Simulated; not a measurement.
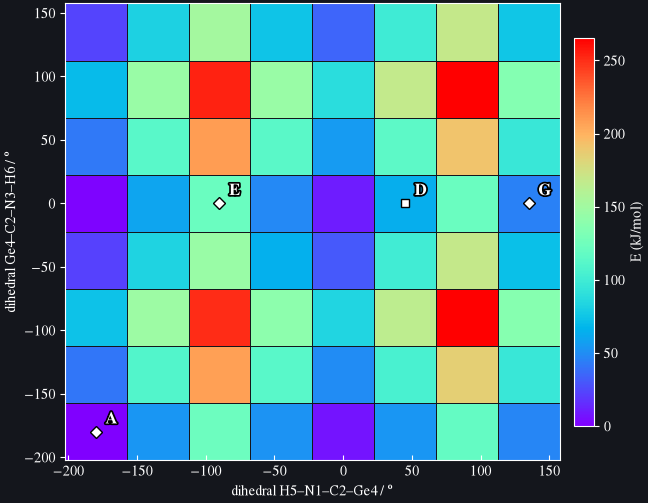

CH₆GeN₂, SMILES N=[C](N)[GeH3]. First axis: dihedral H5–N1–C2–Ge4. Second axis: dihedral Ge4–C2–N3–H6. Nothing is relaxed (all other coordinates rigid). The grid has 8 × 8 points. Points are written as (first, second). Energies: kJ/mol, counted from the lowest grid point. Energies and slopes of some neighbouring points disagree (a jump in structure or state, or too coarse a mesh). The dihedral twists a double bond; near 90° a spin-restricted reference is unreliable. All numbers below come from an electronic-structure code, RKS PBE-D4/def2-SVP.

Drawn: one coloured cell a grid point, lettered points.

Q: Rank the lettered points by energy, lowest first.

A: A (0 kJ/mol), G (45 kJ/mol), D (64 kJ/mol), E (122 kJ/mol).

The run behind this (10 atoms in its input) took 12 min of wall time on one thread of Arm Neoverse V2. The host was shared, so the time is rough. The program was a development build.
